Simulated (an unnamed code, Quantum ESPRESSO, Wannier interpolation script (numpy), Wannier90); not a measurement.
**2H MoBr2 monolayer: anisotropy of the anomalous Hall effect**

The moments of 2H MoBr2 monolayer are set along different axes. Does the Hall vector follow them, and does its size change?

Calculated with the unnamed code; PBE with U = 1 eV on Mo, plane waves, spinors with spin–orbit coupling; Wannier interpolation.

### Step 1. The structure

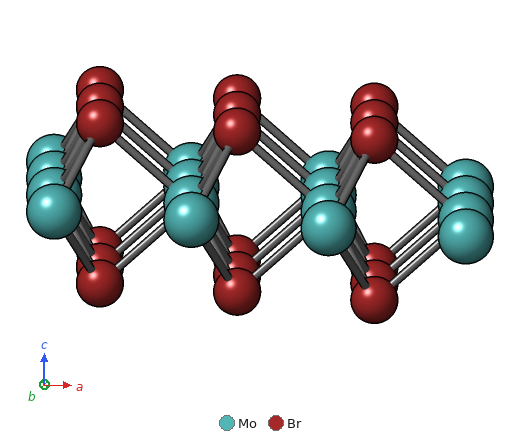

The starting structure, seen nearly edge on (molybdenum teal, bromine red). 3×3×1 cells are drawn. Bonds to atoms that aren't drawn are left out. Some periodic images of atoms are drawn too.

The cell holds 3 atoms: 1 Mo and 2 Br. Cell: a = 3.491 Å, b = 3.491 Å, c = 16.550 Å, α = 90.0°, β = 90.0°, γ = 120.0°. own sheet built from covalent radii, 13 A of vacuum; start for a relaxation. Vacuum lies along c.

 

### Step 2. Coarse relaxation

The built sheet is only a guess, so atoms and in-plane cell are relaxed first, cheaply: no spin–orbit coupling and a coarse mesh. The height of the cell is held.

Contents of input.yaml:

```yaml
crystal:
  lattice:
    - [3.49076, 0.0, 0.0]
    - [-1.74538, 3.023087, 0.0]
    - [0.0, 0.0, 16.55]
  atoms:
    - { symbol: Mo, position: [0.0, 0.0, 0.5], spin: 2.0 }
    - { symbol: Br, position: [0.33333333, 0.66666667, 0.60721453] }
    - { symbol: Br, position: [0.33333333, 0.66666667, 0.39278547] }
magnetization:
  spin_polarized: true
kpoints:
  mp_grid: { grid: [6, 6, 1] }
scf:
  occupations: { method: fermi_dirac, width: 0.05 }
  max_iter: 100
hamiltonian:
  xc: pbe
  hubbard: { sites: [{ species: Mo, l: d, u_eff: 1.0 }] }
relax:
  adjacent_minimum: "off"
  f_tol: 0.05
  max_steps: 40
  cell: { fix: [c, alpha, beta] }
```

On the command line:

```
$ dft run input.yaml --threads 4 --pin off --max-ram 10240MiB --backend cpu --events-out ev --progress --plain --runs-dir out
```

Numbers of over 12 decimals in the logs are rounded to 6 here.

What it wrote:

```text
Mo: projections on atomic orbitals take those of the free atom [Ar 3d10] 4s2 4p6 4d5 5s1, of charge +0.00 (hamiltonian.pseudopotentials.projection_atoms); the dataset's partial waves leave at most 6.0e-6 of an orbital's norm unspanned inside its sphere
[...]
cell:  # Å, volume = 181.3613 Å³
    - [3.557198, 7.376073948544095e-18, 0]
    - [-1.778599, 3.080624, 0]
    - [0, 0, 16.55]
  atoms:
    - { symbol: Mo, position: [3.7007434429898756e-17, 3.2895496857430816e-17, 0.500000] }
    - { symbol: Br, position: [0.333333, 0.666667, 0.604175] }
    - { symbol: Br, position: [0.333333, 0.666667, 0.395825] }
[key lines of the parts left out:]
SCF converged after 8 iterations
Magnetization: 2.0140 μB (15.0070 up, 12.9930 down)
Free energy (F): -10521.165129 eV
Fermi energy:    1.392279 eV
P = ⅓ Tr σ = 0.0292 GPa (0.292 kbar)
```

The job ended after 6.7 s (4 threads of Arm Neoverse V2, shared host; peak memory 0.46 GiB; 23 s of CPU time).

Step by step:

```csv
step,energy less that of the first step (eV),largest force component (eV/Å),pressure (GPa),volume (Å³)
1,0.0000,0.1824,0.18,174.65
2,-0.0081,0.3198,0.42,183.57
3,-0.0210,0.0214,0.10,180.83
4,-0.0212,0.0071,0.03,181.36
5*,-0.0215,0.0071,0.03,181.36
```

Relaxation steps marked * repeat the geometry before them on a plane-wave basis chosen anew for their cell, so energy and pressure can jump there.

The run keeps the 12 symmetry operations that it works with, so distortions that break them were not tested.

```csv
cell as run,before,after,change
a (Å),3.491,3.557,+1.9 %
b (Å),3.491,3.557,+1.9 %
```

The atoms that moved most (Å, along periodic axes as changes of fractional coordinates times the final cell, across vacuum about the mean position):

```csv
atom,dx,dy,dz,length
Br3,0.000,0.000,0.050,0.050
Br2,0.000,0.000,-0.050,0.050
```

The relaxed structure:

```cif
data_structure
_symmetry_space_group_name_H-M 'P 1'
_symmetry_Int_Tables_number 1
_cell_length_a 3.5572
_cell_length_b 3.5572
_cell_length_c 16.5500
_cell_angle_alpha 90.000
_cell_angle_beta 90.000
_cell_angle_gamma 120.000
_cell_volume 181.36
loop_
_atom_site_label
_atom_site_type_symbol
_atom_site_fract_x
_atom_site_fract_y
_atom_site_fract_z
_atom_site_occupancy
Mo1 Mo 0.00000 0.00000 0.50000 1
Br2 Br 0.33333 0.66667 0.60417 1
Br3 Br 0.33333 0.66667 0.39583 1
```

### Step 3. Relaxation

A finer mesh and a tighter force limit carry the relaxation on; a new start also renews the basis for the changed cell.

input.yaml, the sections that differ from step 2:

```yaml
crystal:
  lattice:
    - [3.557197861, 0.0, 0.0]
    - [-1.7785989305, 3.0806237139, 0.0]
    - [0.0, 0.0, 16.55]
  atoms:
    - { symbol: Mo, position: [0.0, 0.0, 0.5], spin: 2.0 }
    - { symbol: Br, position: [0.3333333333, 0.6666666667, 0.6041745883] }
    - { symbol: Br, position: [0.3333333333, 0.6666666667, 0.3958254117] }
kpoints:
  mp_grid: { grid: [8, 8, 1] }
relax:
  adjacent_minimum: "off"
  f_tol: 0.01
  max_steps: 60
  cell: { fix: [c, alpha, beta] }
# magnetization, scf, hamiltonian: as in step 2
```

What it wrote:

```text
[...]
Crystal: 3 atoms, lattice volume = 181.361 Å³
Basis set: ecut = 420 eV, 3493 PW (Γ), exchange–correlation on 48×48×240 points (8 copies of the dense FFT grid, shifted against one another)
Bands: 19, of which v1, the nominal top of the filled ones, is band 14 counted from 1 (13 counted from 0)
Symmetry: 12 space group operations
[...]
Occupation matrices written to <dir>
--- Relaxed structure (3 steps of the walk, 2 accepted, 1 SCFs on fresh bases) ---
[...]
cell:  # Å, volume = 181.2710 Å³
    - [3.556312, 0.0, 0]
    - [-1.778156, 3.079857, 0]
    - [0, 0, 16.55]
  atoms:
    - { symbol: Mo, position: [0, -2.878355989888597e-17, 0.500000] }
    - { symbol: Br, position: [0.333333, 0.666667, 0.604082] }
    - { symbol: Br, position: [0.333333, 0.666667, 0.395918] }
[key lines of the parts left out:]
SCF converged after 5 iterations
Magnetization: 2.0002 μB (15.0001 up, 12.9999 down)
Free energy (F): -10521.169598 eV
Fermi energy:    1.403444 eV
P = ⅓ Tr σ = -0.0008 GPa (-0.008 kbar)
```

Wall time 6.3 s (4 threads); peak memory 0.47 GiB.

Little changed from the start: no atom moved by 0.005 Å and no cell edge by 0.1 %.

The relaxations use PAW potentials, the runs below norm-conserving ones.

### Step 4. Self-consistent run, the unnamed code

Anomalous and spin Hall currents need spin–orbit coupling here, so the states are spinors from the start. The run fixes the density and the energy scale for the windows of the Wannier step. With the coupling on, the direction of the moments lowers the symmetry and decides which components may be finite. A path through the zone is solved too, as a test for the model.

Starting order: parallel moments, majority spin along (0.00, 0.00, 1.00).

Contents of input.yaml:

```yaml
crystal:
  lattice:
    - [3.5563120748, 0.0, 0.0]
    - [-1.7781560374, 3.0798566005, 0.0]
    - [0.0, 0.0, 16.55]
  atoms:
    - { symbol: Mo, position: [0.0, 0.0, 0.5], spin: 2.0, spin_axis: [0.0, 0.0, 1.0] }
    - { symbol: Br, position: [0.3333333333, 0.6666666667, 0.6040819215] }
    - { symbol: Br, position: [0.3333333333, 0.6666666667, 0.3959180785] }
kpoints:
  mp_grid: { grid: [7, 7, 1] }
  band_path:
    path:
      - [0.0, 0.0, 0.0]
      - [0.5, 0.0, 0.0]
      - [0.3333333333, 0.3333333333, 0.0]
      - [0.0, 0.0, 0.0]
    npoints: 15
scf:
  occupations: { method: fermi_dirac, width: 0.05 }
  n_extra_bands: 10
  max_iter: 120
hamiltonian:
  xc: pbe
  pseudopotentials: { kind: nc_fr }
  hubbard: { sites: [{ species: Mo, l: d, u_eff: 1.0 }] }
magnetization:
  noncollinear: true
  spin_orbit: true
basis:
  ecutwfc: 870.0
output:
  write_bands: true
  eigenvalues: true
checkpoint:
  write: ck
```

What it wrote:

```text
Warning: basis.ecutwfc = 870 eV is below the records' recommended 1088.45545 eV, and the density's cutoff is lower with it unless basis.ecutrho_ratio is high enough to keep the records' density cutoff: compare with a run at a higher cutoff
[...]
Crystal: 3 atoms, lattice volume = 181.271 Å³
Basis set: ecut = 870 eV, 10669 PW (Γ)
[...]
k-point 0: bands = [... 24 lower, -0.7647, 0.6687, 0.9098, 0.9560, 1.3277, 1.5504, 2.1995, 2.3622, ... 6 higher]
  k-point 1: bands = [... 24 lower, -0.9142, 0.6176, 0.7726, 0.8557, 1.3717, 1.7333, 2.2299, 2.2564, ... 6 higher]
  k-point 2: bands = [... 24 lower, -1.1934, 0.3796, 0.7923, 0.8675, 1.7368, 2.1752, 2.3934, 2.5562, ... 6 higher]
  k-point 11: bands = [... 24 lower, -0.7574, 0.5305, 1.1227, 1.6487, 2.0615, 2.2853, 2.5722, 2.8925, ... 6 higher]
Occupation matrices written to <dir>
[key lines of the parts left out:]
SCF converged after 17 iterations
Magnetization: |M| = 1.9951 μB,  M = (-0.0000, -0.0000, +1.9951) μB
Free energy (F): -2767.363915 eV
Fermi energy:    1.423681 eV
```

It took 51 s on 4 threads; peak memory 2.3 GiB.

This step gave:

```yaml
fermi_energy: 1.424 eV
magnetization: 1.995 μB
```

The run ends ferromagnetic, in the typed pattern.

The cutoff lies under the one recommended for these potentials, to save time; total energies need not be converged at it.

### Step 5. Topological invariants

The run restarts from the converged density, follows the filled states over planes of the zone, and reads parities where the symmetry of the state allows it.

input.yaml, the sections that differ from step 4:

```yaml
kpoints:
  mp_grid: { grid: [7, 7, 1] }
checkpoint:
  read: ck
output:
  topological_invariants: true
# crystal, scf, hamiltonian, magnetization, basis: as in step 4
```

What it wrote:

```text
[...]
Crystal: 3 atoms, lattice volume = 181.271 Å³
Basis set: ecut = 870 eV, 10669 PW (Γ)
Bands: 38, of which v1, the nominal top of the filled ones, is band 28 counted from 1 (27 counted from 0)
Symmetry: 6 space group operations + 6 with time reversal
[...]
k-points: 12 of 49 (time reversal used)
[...]
the run has no time-reversal symmetry; each plane has a Chern number C
  bands 28 and 29 are separated throughout the plane, as estimated from the states at the SCF's k-points
  smallest direct gap kept (no minimum is searched for): 0.3117 eV, known to 1.3e-3 eV, at k = (0.6681, 0.6681, 0.0000) in reciprocal vectors
  plane       C
  k3 = 0      0
[key lines of the parts left out:]
Converged-ψ floor refinement (derivative, response, wavefunction or occupation consumer): ⟨swp⟩=10.3  Hψ=2014  notcnv=0
SCF converged after 3 iterations
Magnetization: |M| = 1.9951 μB,  M = (-0.0000, +0.0000, +1.9951) μB
Free energy (F): -2767.363915 eV
Fermi energy:    1.423685 eV
```

The job ended after 57 s (4 threads; peak memory 2.3 GiB).

Planes of the zone:

```csv
normal,place,result
b3,centre,Chern number 0
```

All planes carry Chern number 0, so the filled bands give no quantised Hall current. But these bands overlap the next ones in energy by 0.32 eV, so the system conducts: the index belongs to the lowest 28 bands, and no quantised response follows.

### Step 6. Wannier functions

The dense sums are done on a tight-binding model made from this coarse mesh. The frozen window covers the Fermi energy, where the model has to be best; the outer window reaches high to give the trial orbitals states to project on.

Trial orbitals: Mo 5s, Mo 4d, Br 4s and Br 4p (28 spinor functions). The windows are counted from the Fermi energy of the run before: outer to 10.0 eV above it, frozen to 1.7 eV.

input.yaml: that of step 5 with these lines changed.

```diff
@@ -26,3 +26,12 @@
   read: ck
+  post_process_only: true
 output:
-  topological_invariants: true
+  wannier:
+    kmesh: [5, 5, 1]
+    projections:
+      - { species: Mo, l: s, shell: 5 }
+      - { species: Mo, l: d, shell: 4 }
+      - { species: Br, l: s, shell: 4 }
+      - { species: Br, l: p, shell: 4 }
+    seedname: w
+    disentanglement: { window: [-16.12, 11.43], frozen_window: [-16.12, 3.14] }
```

What it wrote:

```text
[...]
davidson cushion auto → off  (block headroom 10 ≥ Hubbard manifold empty extent 5; pin scf.eigensolver.cushion to override)
Crystal: 3 atoms, lattice volume = 181.271 Å³
Basis set: ecut = 870 eV, 10669 PW (Γ)
Bands: 38, of which v1, the nominal top of the filled ones, is band 28 counted from 1 (27 counted from 0)
Symmetry: 6 space group operations + 6 with time reversal
[...]
--- Band table (eV; the first three rows and the last of 12) ---
  k-point 0: bands = [... 24 lower, -0.7647, 0.6687, 0.9098, 0.9560, 1.3277, 1.5504, 2.1995, 2.3622, ... 6 higher]
  k-point 1: bands = [... 24 lower, -0.9142, 0.6176, 0.7726, 0.8557, 1.3717, 1.7333, 2.2299, 2.2564, ... 6 higher]
  k-point 2: bands = [... 24 lower, -1.1934, 0.3796, 0.7923, 0.8675, 1.7368, 2.1752, 2.3934, 2.5562, ... 6 higher]
  k-point 11: bands = [... 24 lower, -0.7574, 0.5305, 1.1227, 1.6487, 2.0615, 2.2853, 2.5722, 2.8925, ... 6 higher]
[key lines of the parts left out:]
Magnetization: |M| = 1.9951 μB,  M = (-0.0000, +0.0000, +1.9951) μB
Free energy (F): -2767.363915 eV
Fermi energy:    1.423681 eV
```

The job ended after 48 s (4 threads; peak memory 1.7 GiB).

The run warns that some states missed the solver's threshold; the test on the path below shows whether that reached the model.

The run wrote the overlaps, projections and energies for the next step.

### Step 7. Sums over the zone

Now the model is summed over the zone. Several meshes show the convergence; the finer ones use the symmetry of the state to skip equivalent points.

A script picks the subspace from the projections, lowers the spread by a short descent, and takes spin and orbital operators from the orthonormalised projections. Pairs of states closer than 0.02 eV are damped in the spin and orbital sums (the key broadening serves the optics alone). Meshes are rounded to multiples of the Wannier mesh, and the results are averaged over the point group, which imposes its zeros and equalities. The tops of the windows are set anew from the energies on the Wannier mesh. The cell holds 16.6 Å along the normal, vacuum included. Logs give S/cm of that cell; tables and results give the sheet's conductance, and components with a current or field along the normal have no meaning. The axis is that of the majority spin, which the programs print as a positive magnetization.

Contents of berry.in:

```
seed = w
model = projections
fermi_energy = 1.42368
temperature = 100
threads = 4
electrons = 20
moments = -0.000 -0.000 1.374  -0.000 0.000 0.057  -0.000 -0.000 0.057
meshes = 55 55 1  115 115 1  170 170 1
reduce_mesh = true
outer_window = -16.12 11.05
frozen_window = -16.12 3.39
subspace_iterations = 15
spread_steps = 150
start = atomic
broadening = 0.1
plane = -0.5 -0.5 -0.0  1 0 0  0 1 0
plane_points = 61
node_window = 0.2
node_mesh = 14
tight_binding_limit = true
bands_file = bands.tsv
path = 0 0 0  0.5 0 0  0.33333333 0.33333333 0  0 0 0
check_window = 1.5
```

On the command line:

```
$ python berry.py berry.in
```

What it wrote:

```text
Wannier interpolation of Berry-phase quantities

 bands 58, functions 28, k-points 25 (5 5 1), neighbours 8
 states in the outer window: 46 to 49; frozen: 25 to 27
 subspace: Omega_I = 36.3973 A^2 after 15 iterations; least singular value of the projections 3.31e-01; spread descent 150 steps; share on the trial orbitals 0.9850
 total spread 42.6533 A^2
   n      centre (A)                     spread (A^2)
   1   -0.0001   -0.0455    8.2750     1.4847
   2    0.0000    0.0123    8.2750     1.8349
   3    0.0000   -0.0270    8.2749     2.7204
   4    0.0001    0.0109    8.2750     1.9557
   5    0.0001    0.0017    8.2750     1.4148
   6    0.0000   -0.0025    8.2750     1.5710
[...]
sums are averaged over 12 operations of the point group (6 with time reversal)
 Fermi level of the model for 20 electrons at 100 K: 1.4205 eV (-3 meV from the typed one)

 bands on the path within 1.5 eV of the Fermi level: miss against the run's own, r.m.s. 15.9 meV, largest 52 meV (679 levels)
 model ready after 3 s

 anomalous Hall conductivity at the Fermi level (S/cm)
   mesh            T = 0: yz          zx          xy    |  T: yz          zx          xy       seconds   points summed
   55   55    1          0.0         0.0      -146.3  |         0.0         0.0      -143.6       1.0      3025
  115  115    1          0.0         0.0      -145.1  |         0.0         0.0      -142.7       0.8      2500
  170  170    1          0.0         0.0      -146.4  |         0.0         0.0      -143.4       1.7      5250
 mesh 55 55 1: spin Hall z:xy x:yz y:zx      64.1      -3.9      -2.6; orbital     282.5    -151.3     242.6; Nernst   0.000   0.000   0.205
 mesh 115 115 1: spin Hall z:xy x:yz y:zx      62.8      -3.9      -2.6; orbital     281.4    -151.2     242.0; Nernst   0.000   0.000   0.206
 mesh 170 170 1: spin Hall z:xy x:yz y:zx      63.2      -3.9      -2.6; orbital     281.9    -151.2     242.6; Nernst   0.000   0.000   0.204
 without the off-diagonal position elements, mesh 115 115 1, at T:         0.0         0.0      -138.2
 largest part removed by the averaging on the shifted mesh 55 55 1 (noise of model and mesh): ahc 0, shc 0, ohc 7

 at the Fermi level, T = 100 K: states below 20.000, density of states 1.524 /eV a cell
 anomalous Nernst conductivity yz zx xy (A/(m K)):     0.000     0.000     0.204
 plasma energies xx yy zz (eV):    1.034    1.034    0.000
 spin moment of the model (muB):    0.000    0.000    1.996
 orbital moment about the atoms (muB):   0.0000   0.0000  -0.1065
 spin Hall conductivity ((hbar/e) S/cm); rows current, columns field
   x         0.0        0.0        0.0
             0.0        0.0       -3.9
             0.0        2.6        0.0
   y         0.0        0.0        3.9
             0.0        0.0        0.0
            -2.6        0.0        0.0
   z         0.0       63.2        0.0
           -63.2        0.0        0.0
             0.0        0.0        0.0
 orbital (atom-centred) Hall conductivity ((hbar/e) S/cm); rows current, columns field
   x         0.0        0.0        0.0
             0.0        0.0     -151.2
             0.0     -242.6        0.0
   y         0.0        0.0      151.2
             0.0        0.0        0.0
           242.6        0.0        0.0
   z         0.0      281.9        0.0
          -281.9        0.0        0.0
             0.0        0.0        0.0
[...]
curvature map on 61 x 61 points: largest |Omega| x y z (A^2)        0.2        0.3       36.7

 touching points of neighbouring bands within 0.2 eV: 0 found (0 s; the search isn't exhaustive)
    k (fractional)              lower band  E-EF (eV)  Chern number

 done after 9 s
```

Wall time 9.5 s (4 threads); peak memory 0.15 GiB.

The model follows the run's bands within 1.5 eV of the Fermi energy to 16 meV r.m.s. and 52 meV at worst, inside the 50 and 400 meV that were set as limits.

On the meshes from coarse to fine the Hall conductance at 100 K reads -0.614, -0.610 and -0.613 e²/h. The last step changes it by under 1 %, so at the Fermi energy the sum has settled for this model.

On the meshes from coarse to fine the spin Hall component z:xy at 100 K reads 0.274, 0.268 and 0.270 (hbar/e) e²/h. The last step changes it by under 1 %, so at the Fermi energy the sum has settled for this model.

T = 100 K, mesh [170, 170, 1]. Table of anomalous Hall conductivity, xy by shift of the Fermi energy, zero at the neutral filling:

```csv
shift of the Fermi energy (eV),"anomalous Hall conductivity, xy (e²/h)"
-1.4,-0.003
-1.2,-0.003
-1.0,-0.009
-0.8,-0.039
-0.6,-1.81
-0.4,-1.04
-0.2,-0.167
0.0,-0.613
0.2,-0.606
0.4,-0.317
0.6,-0.349
0.8,-1.38
1.0,-0.536
1.2,0.515
1.4,0.0530
```

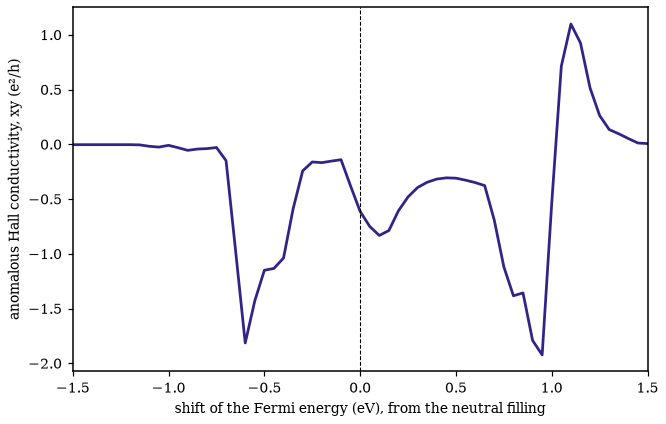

Anomalous Hall conductivity, xy, plotted against shift of the Fermi energy.

T = 100 K, mesh [170, 170, 1]. The spin Hall conductivity, z:xy by shift of the Fermi energy, zero at the neutral filling:

```csv
shift of the Fermi energy (eV),"spin Hall conductivity, z:xy ((hbar/e) e²/h)"
-1.50,0.009
-1.25,0.009
-1.00,-0.034
-0.75,-0.048
-0.50,0.425
-0.25,-0.067
0.00,0.270
0.25,0.219
0.50,0.13
0.75,0.326
1.00,0.317
1.25,0.021
1.50,0.002
```

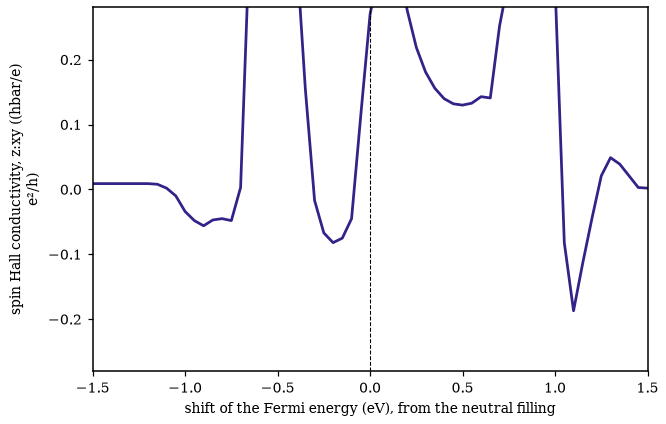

Spin Hall conductivity, z:xy, plotted against shift of the Fermi energy.

(Part 1 of 2 ends here.)

[Logs and program files are shortened in this print: banners, set-up blocks, solver, clock and traceback lines can be left out without a mark of their own.]

[Logs are printed without paths, hosts, clocks, repeated set-up lines and the standing remarks that a program may print on its own settings, such as how far it seeks lower states.]

[Hosts, paths, dates, database ids (printed as entryN), source tags and the programs' standing remarks are cut or masked in the printed files.]

[Where a cell is said to come from a database of computed structures, the database is the Materials Project.]

[Lattice constants of own cells that a recipe calls measured were typed without a cited source.]

[This study's Quantum ESPRESSO runs used version 7.5.]
